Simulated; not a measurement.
# triplet [NH4]+: levels of theory compared

Wanted: a comparison of 6 runs (U-r2SCAN0/3-21G, U-wB97M-V/3-21G, UPBE0/3-21G, RPA@PBE/6-31G, UCCSDT(Q)/3-21G, FCI/6-31G) of triplet [NH4]+. 

The calculation is run with an electronic-structure code.

## (1) The molecule

[NH4]+: 5 atoms, total charge +1, spin state triplet. SMILES of the parent species: `[NH4+]`. Geometry: relaxed at GFN2-xTB. That shape belongs to the parent species and isn't relaxed for this state.

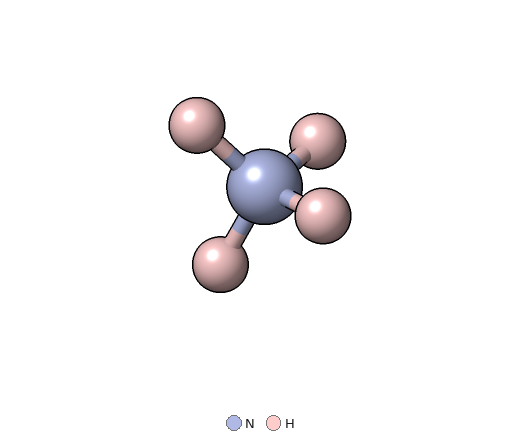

Viewed from a chosen angle; nitrogen light blue, hydrogen pink.

## (2) The energy at U-r2SCAN0/3-21G (run 1)

Input file input.yaml:

```yaml
crystal:
  periodic: [false, false, false]
  atoms:
    - {symbol: N, position_ang: [0.000080, 0.000050, -0.000010]}
    - {symbol: H, position_ang: [0.455870, -0.450720, 0.805650]}
    - {symbol: H, position_ang: [-0.977900, 0.217540, 0.236550]}
    - {symbol: H, position_ang: [0.024080, -0.637350, -0.808220]}
    - {symbol: H, position_ang: [0.497880, 0.870480, -0.233970]}
basis:
  gaussian: {orbitals: 3-21G.json}
total_charge: 1
magnetization: {spin_polarized: true, initial_magnetization: 2}
hamiltonian: {xc: {name: r2SCAN0}}
accuracy: high
```

The basis set 3-21G is read from a file made from the Basis Set Exchange's data (not shown).

Run with:

```bash
$ dft run input.yaml --threads 1 --pin off --max-ram 2610MiB --events-out events.jsonl --progress --plain --runs-dir runs
```

Standard output:

```text
Warning: RAYON_NUM_THREADS=1 ignored (pool sized by the plan → 1); use --threads N
Functional definition: r2SCAN0
  name "r2SCAN0"
  parameter a = 0.25
  parameter k0 = 0.174
  parameter k1 = 0.065
  parameter a1 = 4.9479
  exchange = (1 - a)*r2scan_x(k0 = k0, k1 = k1, a1 = a1) + a*exact_x
  correlation = r2scan_c
338 factors; integrals over basis functions are off by at most 1.8e-8 eV
mean field evaluation 1: about -1520.2342 eV, gradient 3.0e1 eV
mean field evaluation 2: about -1521.2589 eV, gradient 2.5e1 eV
mean field evaluation 4: about -1523.6377 eV, gradient 3.9e-1 eV
mean field evaluation 8: about -1523.6498 eV, gradient 3.5e-1 eV
mean field evaluation 16: about -1523.8357 eV, gradient 3.8e-6 eV
mean field evaluation 32: about -1523.6110 eV, gradient 7.4e-1 eV
mean field -1523.83571267 eV, -55.9999295476 hartree, gradient 1.8e-8 eV, S^2 2.002333; 4 other end points of the search recorded, 0 dependent functions left out
reference -1523.83571320 eV, -55.9999295673 hartree; 6, 4 occupied and 11, 13 virtual orbitals, 338 factors
Total energy: -1523.83571320 eV, -55.9999295673 hartree
```

Wall time 1.5 s (1 thread of Intel Xeon 6975P-C (Granite Rapids), shared host); peak memory 0.17 GiB.

## (3) The energy at U-wB97M-V/3-21G (run 2)

Input file molecule.yaml:

```yaml
crystal:
  periodic: [false, false, false]
  atoms:
    - symbol: N
      position_ang: [0.000080, 0.000050, -0.000010]
    - symbol: H
      position_ang: [0.455870, -0.450720, 0.805650]
    - symbol: H
      position_ang: [-0.977900, 0.217540, 0.236550]
    - symbol: H
      position_ang: [0.024080, -0.637350, -0.808220]
    - symbol: H
      position_ang: [0.497880, 0.870480, -0.233970]
basis:
  gaussian:
    orbitals: 3-21G.json
total_charge: 1
magnetization:
  spin_polarized: true
  initial_magnetization: 2
hamiltonian:
  xc: {name: wB97M-V}
accuracy: high
```

The basis set 3-21G is read from a file made from the Basis Set Exchange's data (not shown).

Run with:

```bash
$ dft run molecule.yaml --threads 1 --pin off --max-ram 2610MiB --events-out events.jsonl --progress --plain --runs-dir runs
```

Standard output, shortened:

```text
Warning: RAYON_NUM_THREADS=1 ignored (pool sized by the plan → 1); use --threads N
Functional definition: wB97M-V
  name "wB97M-V"
[...]
  gx(w, u) = 1 - cx + cx01*u + cx10*w
  gss(w, u) = css00 + css04*u^4 + css10*w + css20*w^2 + css43*w^4*u^3
  gos(w, u) = cos00 + cos10*w + (cos20 + cos21*u)*w^2 + (cos60 + cos61*u)*w^6
[...]
      + integral(e_c_pw_mod_opposite_spin*gos(b97_w_opposite, b97_u_opposite)) + vv10(b, c)
338 factors; integrals over basis functions are off by at most 1.8e-8 eV
132 factors; integrals over basis functions are off by at most 7.7e-10 eV
[...]
mean field -1523.85871912 eV, -56.0007750190 hartree, gradient 5.4e-8 eV, S^2 2.001804; 4 other end points of the search recorded, 0 dependent functions left out
reference -1523.85872122 eV, -56.0007750963 hartree; 6, 4 occupied and 11, 13 virtual orbitals, 338 factors
Total energy: -1523.85872122 eV, -56.0007750963 hartree
```

It took 10 s on 1 thread of Intel Xeon 6975P-C (Granite Rapids), shared host; peak memory 0.35 GiB.

Runs 3 to 5 aren't shown in full; the table further down has their settings and results.

## (4) The energy at FCI/6-31G (run 6)

Input file run.yaml:

```yaml
crystal:
  periodic: [false, false, false]
  atoms:
    - {symbol: N, position_ang: [0.000080, 0.000050, -0.000010]}
    - {symbol: H, position_ang: [0.455870, -0.450720, 0.805650]}
    - {symbol: H, position_ang: [-0.977900, 0.217540, 0.236550]}
    - {symbol: H, position_ang: [0.024080, -0.637350, -0.808220]}
    - {symbol: H, position_ang: [0.497880, 0.870480, -0.233970]}
basis:
  gaussian:
    orbitals: 6-31G
total_charge: 1
magnetization:
  spin_polarized: true
  initial_magnetization: 2
correlation:
  method: fci
  frozen_orbitals: {H: 0, "N": 1}
accuracy: high
```

Run with:

```bash
$ dft run run.yaml --threads 1 --pin off --max-ram 2610MiB --events-out events.jsonl --progress --plain --runs-dir runs
```

Standard output, shortened:

```text
Warning: RAYON_NUM_THREADS=1 ignored (pool sized by the plan → 1); use --threads N
Functional definition: HF
  name "HF"
[...]
408 factors; integrals over basis functions are off by at most 3.1e-9 eV
[...]
mean field -1523.66776628 eV, -55.9937576317 hartree, gradient 2.3e-8 eV, S^2 2.006147; 2 other end points of the search recorded, 0 dependent functions left out
determinant -1523.66776628 eV, -55.9937576317 hartree, with singles and doubles -1526.69934895 eV, -56.1051662401 hartree
determinant -1523.66759519 eV, -55.9937513441 hartree, with singles and doubles -1526.69928183 eV, -56.1051637733 hartree
determinant -1523.66776628 eV, -55.9937576317 hartree, with singles and doubles -1526.70422928 eV, -56.1053455888 hartree
determinant -1523.66759519 eV, -55.9937513441 hartree, with singles and doubles -1526.70419766 eV, -56.1053444269 hartree
1 core orbitals not correlated: weight in the atoms' cores, before any rotation towards them, 1.000 or more for the frozen orbitals, at most 0.000 for the correlated occupied ones
reference -1523.59610028 eV, -55.9911239546 hartree; 5, 3 occupied and 11, 13 virtual orbitals, 408 factors
state -1526.77944580 eV, -56.1081097449 hartree
Total energy: -1526.77944580 eV, -56.1081097449 hartree
```

Wall time 39 s (1 thread of Intel Xeon 6975P-C (Granite Rapids), shared host); peak memory 0.55 GiB.

## (5) All runs side by side

```tsv
run	level	frozen core orbitals	energy (Eh)	⟨S²⟩	wall time
1	U-r2SCAN0/3-21G	–	-55.999930	2.002	1.5 s
2	U-wB97M-V/3-21G	–	-56.000775	2.002	10 s
3	UPBE0/3-21G	–	-55.976571	2.001	0.64 s
4	RPA@PBE/6-31G	1	-56.179756	2.001	2.7 s
5	UCCSDT(Q)/3-21G	1	-55.813573	2.006	1.8 s
6	FCI/6-31G	1	-56.108110	–	39 s
```

## (6) What came out

```
                                         quantity         value
                              run 6: total energy  -56.10811 Eh
run 6: correlation energy (1 core orbital frozen)    -117.0 mEh
```

**Reading.** Totals of different functionals can't be ranked against each other. In run 5 the T1 diagnostic is large, so a single reference may not serve. All runs together took 56 s, the longest 39 s.
